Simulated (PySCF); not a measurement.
**Run report: CH$_{7}$NOSi, NMR shielding calculation**

CH$_{7}$NOSi, computed with GIAO BHandHLYP/pcSseg-1 NMR shielding, non-relativistic, gas phase (PySCF 2.14.0).

Some settings of this run were made unusual or wrong on purpose. The geometry comes from this level: GFN2-xTB. Figures and captions count atoms from 1; the log counts them from 0 in places.

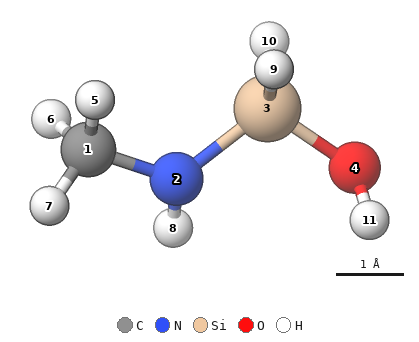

*The structure (ball-and-stick view, seen at a tilt; atoms are numbered from 1 in the order of the input).*

Bond lengths as drawn: C–H 1.09 to 1.10 Å, C–N 1.44 Å, H–N 1.01 Å, H–O 0.95 Å, H–Si 1.46 Å, N–Si 1.72 Å and O–Si 1.63 Å.

## Input file
```
{"job": {"kind": "nmr", "xc": "BHandHLYP", "basis": "pcSseg-1", "pop": false, "grid": 0, "scf": {"max_cycle": 58}}, "charge": 0, "multiplicity": 1}
C     -1.610987    -0.348759    -0.057569
N     -0.237331    -0.108808    -0.425927
Si     0.978134     0.336515     0.709909
O      2.395576     0.435620    -0.080010
H     -1.629898    -0.846020     0.909334
H     -2.196497     0.574524     0.022681
H     -2.091210    -0.997150    -0.793669
H     -0.173818     0.303081    -1.346564
H      0.961523    -0.730339     1.712369
H      0.908597     1.672988     1.296773
H      2.701334    -0.288982    -0.618499
```

The first line tells a small driver script what to run in PySCF; the rest is the geometry in Å.

Run on 1 CPU thread, shared host.

Command:
```bash
OMP_NUM_THREADS=1 python <driver script> task.json out
```

## What the program printed
```
final grid: 9200 points
cycle   1  E = -461.6040666877  dE =  3.490e-01  |g| = 6.810e-01  |ddm| = 2.795e+00
cycle   2  E = -461.5932922272  dE =  1.077e-02  |g| = 7.443e-01  |ddm| = 9.116e-01
cycle   3  E = -461.6894720467  dE = -9.618e-02  |g| = 4.426e-02  |ddm| = 5.104e-01
cycle   4  E = -461.6897707520  dE = -2.987e-04  |g| = 2.147e-02  |ddm| = 4.109e-02
cycle   5  E = -461.6898574431  dE = -8.669e-05  |g| = 6.145e-03  |ddm| = 2.020e-02
cycle   6  E = -461.6898652094  dE = -7.766e-06  |g| = 6.647e-04  |ddm| = 5.136e-03
cycle   7  E = -461.6898653058  dE = -9.641e-08  |g| = 2.823e-04  |ddm| = 7.555e-04
cycle   8  E = -461.6898653256  dE = -1.984e-08  |g| = 3.300e-05  |ddm| = 2.520e-04
cycle   9  E = -461.6898653262  dE = -5.326e-10  |g| = 8.671e-06  |ddm| = 7.609e-05
converged SCF energy = -461.6898653262

GIAO shielding tensors (ppm)
atom      isotropic    diamagn.    paramagn.     s11        s22        s33       span
  0 C      158.744     241.381     -82.637    134.827    155.569    185.837     51.010
  1 N      242.242     324.481     -82.239    204.432    247.115    275.179     70.747
  2 Si     387.362     878.212    -490.850    366.262    373.944    421.879     55.617
  3 O      311.342     388.576     -77.234    282.246    317.319    334.460     52.214
  4 H       29.358      29.463      -0.105     25.436     27.651     34.986      9.550
  5 H       29.165      28.609       0.556     23.738     27.353     36.403     12.665
  6 H       29.040      28.330       0.710     23.938     27.100     36.083     12.145
  7 H       31.869      34.155      -2.286     22.811     31.313     41.483     18.672
  8 H       27.297      30.458      -3.161     24.125     25.545     32.222      8.097
  9 H       27.299      29.783      -2.484     23.831     25.448     32.620      8.789
 10 H       30.364      31.974      -1.610     22.359     25.318     43.416     21.058
```

## What the run reported

- outcome: converged
- total energy: −461.689865 hartree
- HOMO: −8.11 eV
- LUMO: 1.76 eV
- dipole moment: 1.86 D
- isotropic shielding, C: 158.7 ppm
- isotropic shielding, N: 242.2 ppm
- isotropic shielding, Si: 387.4 ppm
- isotropic shielding, O: 311.3 ppm
- isotropic shielding, H: 27.3 to 31.9 ppm
- wall time: 4.7 s
- peak memory: 0.47 GiB

## What went wrong

Some settings of this run were drawn to be unusual or wrong; see grid = 0. It converged; results that depend on the unusual settings are not reference values.

Hardware used: one thread of Arm Neoverse N1. The machine was shared with other jobs.
